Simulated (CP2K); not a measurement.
# UBLYP-D3(BJ)/DZVP-MOLOPT-SR-GTH (core potential) run of CN (SMILES [C]#N)

Aim: the vertical ionisation energy of CN at UBLYP-D3(BJ)/DZVP-MOLOPT-SR-GTH (core potential), from 2 runs. 

The results are computed with CP2K 2026.2.

6 further runs of the same task are left out: 4 that didn't finish, 2 set aside as unsound or not needed.

### Step 1. The molecule

The species is CN (2 atoms), meant as a doublet with charge 0. SMILES: `[C]#N`. Geometry: relaxed at PBE0-D4/def2-TZVP.

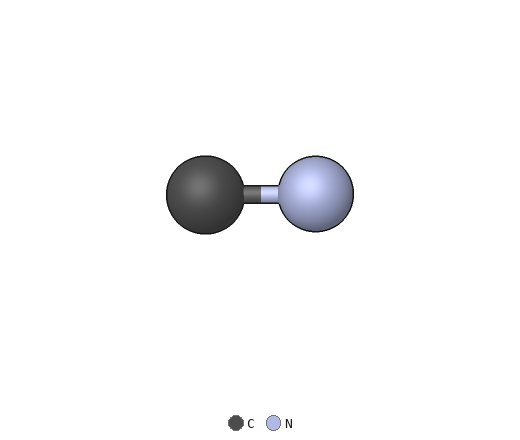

Viewed from a chosen angle; carbon dark grey, nitrogen light blue.

### Step 2. The energy at UBLYP-D3(BJ)/DZVP-MOLOPT-SR-GTH (core potential)

The input, gas.inp:

```
&GLOBAL
    PROJECT_NAME gas
    RUN_TYPE ENERGY
    PRINT_LEVEL MEDIUM
&END GLOBAL
&FORCE_EVAL
    METHOD QUICKSTEP
    &DFT
        BASIS_SET_FILE_NAME BASIS_MOLOPT
        POTENTIAL_FILE_NAME GTH_POTENTIALS
        CHARGE 0
        MULTIPLICITY 2
        UKS T
        &QS
            METHOD GPW
            EPS_DEFAULT 1.0E-10
        &END QS
        # real-space grids
        &MGRID
            CUTOFF 400
            REL_CUTOFF 50
            NGRIDS 4
        &END MGRID
        &POISSON
            PERIODIC NONE
            POISSON_SOLVER MULTIPOLE
        &END POISSON
        &SCF
            SCF_GUESS ATOMIC
            EPS_SCF 1.0E-06
            MAX_SCF 40
            &OT ON
                MINIMIZER CG
                PRECONDITIONER FULL_SINGLE_INVERSE
            &END OT
            &OUTER_SCF
                EPS_SCF 1.0E-06
                MAX_SCF 8
            &END OUTER_SCF
        &END SCF
        &XC
            &XC_FUNCTIONAL BLYP
            &END XC_FUNCTIONAL
            &VDW_POTENTIAL
                POTENTIAL_TYPE PAIR_POTENTIAL
                &PAIR_POTENTIAL
                    TYPE DFTD3(BJ)
                    PARAMETER_FILE_NAME dftd3.dat
                    REFERENCE_FUNCTIONAL BLYP
                    R_CUTOFF 15
                &END PAIR_POTENTIAL
            &END VDW_POTENTIAL
        &END XC
        # extra output
        &PRINT
            &MOMENTS
                PERIODIC F
                REFERENCE COM
                MAX_MOMENT 1
            &END MOMENTS
            &MO_CUBES
                NLUMO 1
                NHOMO -1
                WRITE_CUBE F
            &END MO_CUBES
            &HIRSHFELD OFF
            &END HIRSHFELD
        &END PRINT
    &END DFT
    &SUBSYS
        &CELL
            ABC [angstrom] 8 7.3 7.5
            PERIODIC NONE
        &END CELL
        &COORD
            C      4.495600     3.489600     4.005200
            N      3.504400     3.810400     3.494800
        &END COORD
        &KIND C
            BASIS_SET DZVP-MOLOPT-SR-GTH-q4
            POTENTIAL GTH-BLYP-q4
        &END KIND
        &KIND N
            BASIS_SET DZVP-MOLOPT-SR-GTH-q5
            POTENTIAL GTH-BLYP-q5
        &END KIND
    &END SUBSYS
&END FORCE_EVAL
```

Run with:

```bash
$ OMP_NUM_THREADS=1 cp2k.psmp -i gas.inp > gas.out 2>&1
```

What it wrote:

```text
CP2K| version string:                                       CP2K version 2026.2
[...]
 GLOBAL| Method name                                                        CP2K
[...]
 GLOBAL| Run type                                                         ENERGY
[...]
 DFT| Spin unrestricted (spin-polarized) Kohn-Sham calculation               UKS
 DFT| Multiplicity                                                             2
[...]
 DFT| Charge                                                                   0
[...]
 FUNCTIONAL| BECKE88:
 FUNCTIONAL| LYP:
[...]
 QS| Method:                                                                 GPW
[...]
 QS| Density cutoff [a.u.]:                                                200.0
[...]
 QS| Relative density cutoff [a.u.]:                                        25.0
[...]
                             - Atoms:                                          2
[...]
                             - Spherical basis functions:                     26
[...]
 Number of electrons:                                                          5
[...]
     1 OT CG       0.80E-01    1.2     0.16892200       -14.6059725923 -1.46E+01
[...]
     2 OT CG       0.16E+00    1.3     0.00000086       -15.4482652842 -3.34E-11
  *** SCF run converged in     2 steps ***
[...]
  Overlap energy of the core charge distribution:               0.00000599818562
  Self energy of the core charge distribution:                -38.28239344429949
  Core Hamiltonian energy:                                     11.07654222956516
  Hartree energy:                                              15.80112408278851
  Exchange-correlation energy:                                 -4.04235724050226
  Dispersion energy:                                           -0.00118690996981
  Total energy:                                               -15.44826528423227
[...]
                     Mulliken Population Analysis
 #  Atom  Element  Kind  Atomic population (alpha,beta) Net charge  Spin moment
       1     C        1         2.201481     1.469734     0.328785     0.731747
       2     N        2         2.798519     2.530266    -0.328785     0.268253
 # Total charge and spin        5.000000     4.000000     0.000000     1.000000
[...]
  Dipole moment [Debye]
    X=  0.1191803E+01 Y= -0.3877649E+00 Z=  0.6154695E+00  Total=      1.3962663
[...]
 HOMO - LUMO gap [eV] :    1.960429
 ENERGY| Total FORCE_EVAL ( QS ) energy [hartree]            -15.448265284232269
[...]
```

Run time: 86 s. Hardware: 1 thread of Arm Neoverse N1, shared host; peak memory 0.56 GiB.

### Step 3. The singlet cation, same level

The input, gas.inp:

```
&global
   project_name gas
   run_type ENERGY
   print_level MEDIUM
&end global

&force_eval
   method QUICKSTEP
   &dft
      basis_set_file_name BASIS_MOLOPT
      potential_file_name GTH_POTENTIALS
      charge 1
      &qs
         method GPW
         eps_default 1.0E-10
      &end qs
      &mgrid
         cutoff 400
         rel_cutoff 50
         ngrids 4
      &end mgrid
      &poisson
         periodic NONE
         poisson_solver MULTIPOLE
      &end poisson
      &scf
         scf_guess ATOMIC
         eps_scf 1.0E-06
         max_scf 40
         &ot
            minimizer CG
            preconditioner FULL_SINGLE_INVERSE
         &end ot
         &outer_scf
            eps_scf 1.0E-06
            max_scf 10
         &end outer_scf
      &end scf
      &xc
         &xc_functional BLYP
         &end xc_functional
         &vdw_potential
            potential_type PAIR_POTENTIAL
            &pair_potential
               type DFTD3(BJ)
               parameter_file_name dftd3.dat
               reference_functional BLYP
               r_cutoff 15
            &end pair_potential
         &end vdw_potential
      &end xc
      &print
         &moments
            periodic F
            reference COM
            max_moment 1
         &end moments
         &mo_cubes
            nlumo 3
            nhomo -1
            write_cube F
         &end mo_cubes
         &hirshfeld OFF
         &end hirshfeld
      &end print
   &end dft
   &subsys
      &cell
         abc 8 7.3 7.5
         periodic NONE
      &end cell
      &coord
         C      4.495600     3.489600     4.005200
         N      3.504400     3.810400     3.494800
      &end coord
      &kind C
         basis_set DZVP-MOLOPT-SR-GTH-q4
         potential GTH-BLYP-q4
      &end kind
      &kind N
         basis_set DZVP-MOLOPT-SR-GTH-q5
         potential GTH-BLYP-q5
      &end kind
   &end subsys
&end force_eval
```

Run with:

```bash
$ OMP_NUM_THREADS=1 cp2k.psmp gas.inp > gas.out
```

What it wrote:

```text
CP2K| version string:                                       CP2K version 2026.2
[...]
 GLOBAL| Method name                                                        CP2K
[...]
 GLOBAL| Run type                                                         ENERGY
[...]
 DFT| Spin restricted Kohn-Sham (RKS) calculation                            RKS
 DFT| Multiplicity                                                             1
[...]
 DFT| Charge                                                                   1
[...]
 FUNCTIONAL| BECKE88:
 FUNCTIONAL| LYP:
[...]
 QS| Method:                                                                 GPW
[...]
 QS| Density cutoff [a.u.]:                                                200.0
[...]
 QS| Relative density cutoff [a.u.]:                                        25.0
[...]
                             - Atoms:                                          2
[...]
                             - Spherical basis functions:                     26
[...]
 Number of electrons:                                                          8
[...]
     1 OT CG       0.80E-01    0.6     0.38746623       -14.0963911208 -1.41E+01
[...]
    16 OT CG       0.19E+00    0.6     0.00000094       -14.9103592483 -3.59E-11
  *** SCF run converged in    16 steps ***
[...]
  Overlap energy of the core charge distribution:               0.00000599818562
  Self energy of the core charge distribution:                -38.28239344429949
  Core Hamiltonian energy:                                     10.48992204220001
  Hartree energy:                                              16.51246943530099
  Exchange-correlation energy:                                 -3.62917636973147
  Dispersion energy:                                           -0.00118690996981
  Total energy:                                               -14.91035924831416
[...]
                     Mulliken Population Analysis
 #  Atom  Element  Kind  Atomic population                           Net charge
       1     C        1          3.330154                              0.669846
       2     N        2          4.669846                              0.330154
 # Total charge                              8.000000                  1.000000
[...]
  Dipole moment [Debye]
    X=  0.1607316E+01 Y= -0.5210489E+00 Z=  0.8296929E+00  Total=      1.8823778
[...]
 HOMO - LUMO gap [eV] :    0.382929
 ENERGY| Total FORCE_EVAL ( QS ) energy [hartree]            -14.910359248314158
[...]
```

Wall time 58 s (1 thread of Arm Neoverse N1, shared host); peak memory 0.45 GiB.

### Step 4. What came out

Level: UBLYP-D3(BJ)/DZVP-MOLOPT-SR-GTH (core potential).

| quantity | value |
| --- | --- |
| doublet CN: total energy | -15.44827 Eh |
| doublet CN: dipole moment | 1.40 D |
| doublet CN: HOMO energy (highest over α and β) | -9.04 eV |
| doublet CN: LUMO energy (lowest over α and β) | -7.08 eV |
| doublet CN: dispersion energy | -3.12 kJ/mol |
| doublet CN: ⟨S²⟩ | 0.757 |
| singlet cation: total energy | -14.91036 Eh |
| singlet cation: HOMO energy | -19.87 eV |
| singlet cation: LUMO energy | -19.49 eV |
| singlet cation: HOMO–LUMO gap | 0.38 eV |
| singlet cation: dispersion energy | -3.12 kJ/mol |
| vertical ionisation energy (to the singlet cation) | 14.637 eV |

**Reading.** The vertical ionisation energy comes to 14.64 eV (1412 kJ/mol). Only the singlet of the ionised species was computed; a triplet could lie lower.
